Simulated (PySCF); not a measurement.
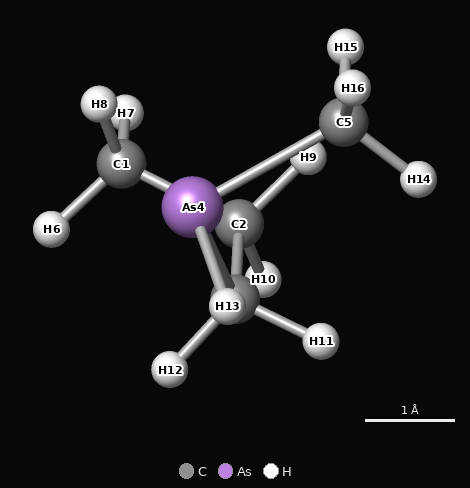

The input geometry (ball-and-stick view, seen at a tilt; atoms are numbered from 1 in the order of the input). Bond lengths as drawn: As–C 1.97 to 1.99 Å, As–H 1.51 Å, C–C 1.52 Å and C–H 1.09 Å.

**NMR shielding calculation of C4H11As**

C4H11As, computed with GIAO B3LYP/pcSseg-1 NMR shielding, non-relativistic, gas phase (PySCF 2.14.0).

The geometry comes from this level: GFN2-xTB. It belongs to a series of runs on one base structure; here: B3LYP/pcSseg-1; grid level 4. Figures and captions count atoms from 1; the log counts them from 0 in places.

## Input file
```
{"job": {"kind": "nmr", "xc": "B3LYP", "basis": "pcSseg-1", "pop": true, "grid": 4}, "charge": 0, "multiplicity": 1}
C     -2.061477     0.244714     0.572987
C     -1.092319    -0.087190    -0.552881
C     -0.008575    -1.058832    -0.102102
As     1.069061    -0.373400     1.425008
C      2.093063     0.978503     0.417088
H     -2.522422    -0.663580     0.957006
H     -2.845843     0.912152     0.223111
H     -1.529984     0.732186     1.393586
H     -0.627691     0.835669    -0.913527
H     -1.646443    -0.521142    -1.391163
H      0.661194    -1.277575    -0.939303
H     -0.470855    -2.001961     0.204156
H      2.114665    -1.451237     1.268528
H      2.385995     0.605863    -0.563316
H      1.486074     1.874801     0.286015
H      2.987958     1.259975     0.970881
```

The first line tells a small driver script what to run in PySCF; the rest is the geometry in Å.

Launched with:
```bash
OMP_NUM_THREADS=1 python <driver script> task.json out
```

## The program's output
```
coarse grid: 55248 points
cycle   1  E = -2394.6412957002  dE = -6.783e-01  |g| = 8.601e-01  |ddm| = 3.469e+00
cycle   2  E = -2394.5906300550  dE =  5.067e-02  |g| = 8.536e-01  |ddm| = 1.002e+00
cycle   3  E = -2394.7118695029  dE = -1.212e-01  |g| = 1.586e-01  |ddm| = 7.500e-01
cycle   4  E = -2394.7183281999  dE = -6.459e-03  |g| = 3.945e-02  |ddm| = 1.953e-01
cycle   5  E = -2394.7186744862  dE = -3.463e-04  |g| = 9.402e-03  |ddm| = 3.752e-02
cycle   6  E = -2394.7186966670  dE = -2.218e-05  |g| = 2.024e-03  |ddm| = 1.032e-02
cycle   7  E = -2394.7186975310  dE = -8.640e-07  |g| = 7.966e-04  |ddm| = 2.385e-03
final grid: 317408 points
cycle   8  E = -2394.7186702410  dE = -1.051e-08  |g| = 1.241e-03  |ddm| = 3.362e-03
cycle   9  E = -2394.7186697175  dE =  5.236e-07  |g| = 1.881e-03  |ddm| = 2.913e-03
cycle  10  E = -2394.7186706534  dE = -9.359e-07  |g| = 9.899e-05  |ddm| = 1.674e-03
cycle  11  E = -2394.7186706557  dE = -2.333e-09  |g| = 1.633e-05  |ddm| = 1.133e-04
cycle  12  E = -2394.7186706557  dE = -4.275e-11  |g| = 4.325e-06  |ddm| = 2.038e-05
```

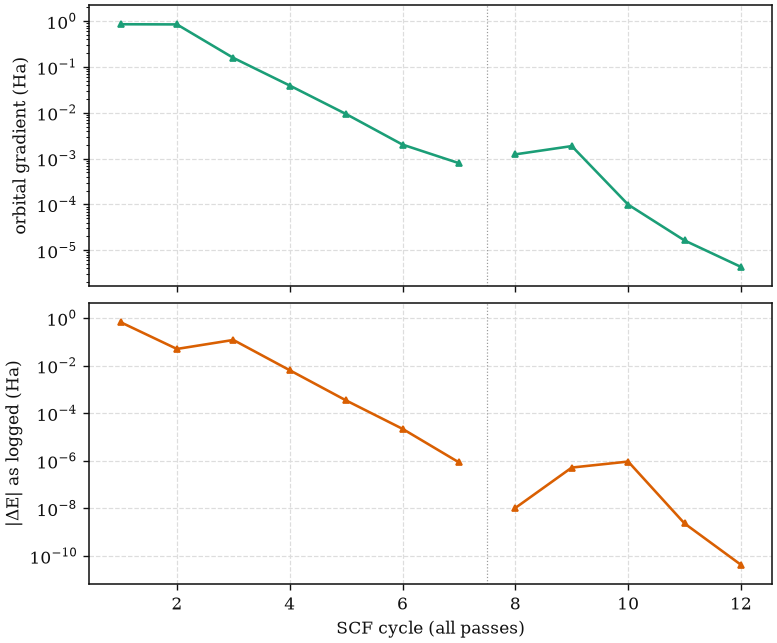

Convergence of the self-consistent field: orbital gradient and size of the energy change against the SCF cycle. The dotted line marks the change from a coarse to the final integration grid. The first 7 cycles use a coarse grid, the final grid takes over at cycle 8, and the field converges after 12 cycles in all.

```
converged SCF energy = -2394.7186706557

GIAO shielding tensors (ppm)
atom      isotropic    diamagn.    paramagn.     s11        s22        s33       span
  0 C      164.631     246.711     -82.080    152.352    163.797    177.743     25.392
  1 C      157.791     246.596     -88.805    149.766    158.946    164.660     14.893
  2 C      148.263     248.282    -100.019    142.007    148.955    153.826     11.819
  3 As    1513.694    2874.002   -1360.309   1379.565   1538.960   1622.556    242.991
  4 C      175.763     247.910     -72.147    159.859    178.014    189.416     29.557
  5 H       31.101      29.672       1.429     27.316     28.785     37.203      9.886
  6 H       30.674      28.777       1.897     26.342     27.742     37.938     11.596
  7 H       30.144      30.530      -0.386     24.216     32.302     33.914      9.698
  8 H       30.383      32.930      -2.548     25.751     30.451     34.946      9.195
  9 H       29.936      30.483      -0.547     24.446     28.287     37.076     12.631
 10 H       29.600      32.290      -2.690     23.669     29.141     35.990     12.321
 11 H       30.332      31.492      -1.160     25.355     28.707     36.933     11.578
 12 H       28.533      30.270      -1.737     21.791     24.388     39.419     17.628
 13 H       30.741      31.028      -0.287     25.643     28.244     38.337     12.694
 14 H       30.817      31.047      -0.230     25.712     29.176     37.562     11.850
 15 H       30.857      28.394       2.464     25.613     27.465     39.494     13.881
```

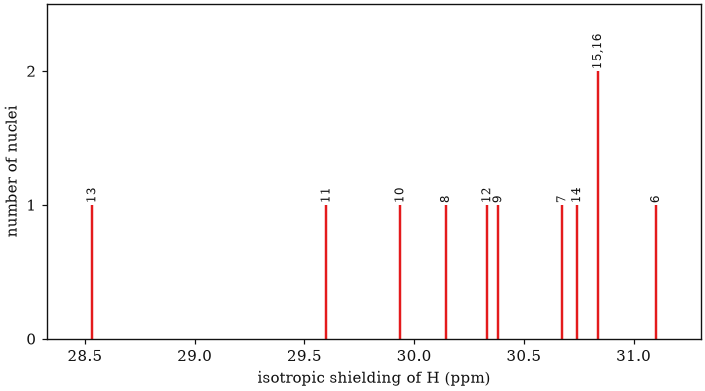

Isotropic shieldings of the hydrogen nuclei in this fixed geometry, labelled by atom number; shielding grows to the right, so chemical shift grows to the left. The least shielded is H13 (28.5 ppm), the most shielded H6 (31.1 ppm).

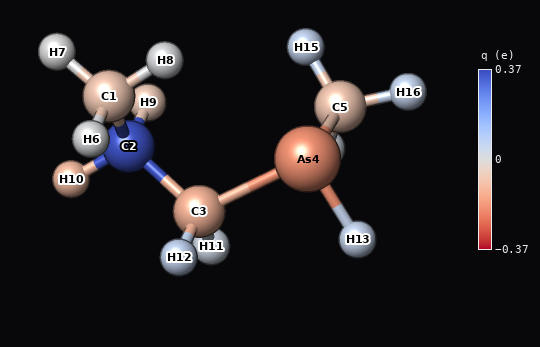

ESP-fitted charges, as the colour of each atom (ball-and-stick view, seen at a tilt; atoms are numbered from 1 in the order of the input). By element: C −0.13 to +0.35, As −0.20 and H −0.11 to +0.06 e.

## Results in brief

| quantity | value |
| --- | --- |
| outcome | converged |
| total energy | −2394.718671 hartree |
| HOMO | −6.54 eV |
| LUMO | 0.42 eV |
| dipole moment | 1.02 D |
| isotropic shielding, C | 148.3 to 175.8 ppm |
| isotropic shielding, As | 1513.7 ppm |
| isotropic shielding, H | 28.5 to 31.1 ppm |
| hardware | 1 CPU thread, shared host |
| wall time | 29 s |
| peak memory | 0.87 GiB |

## Notes

Settings chosen away from the usual ones: B3LYP/pcSseg-1; grid level 4. Spin–orbit coupling is left out, which matters for the heavy atoms.

Hardware: one thread of Arm Neoverse V2. The machine was shared with other jobs.
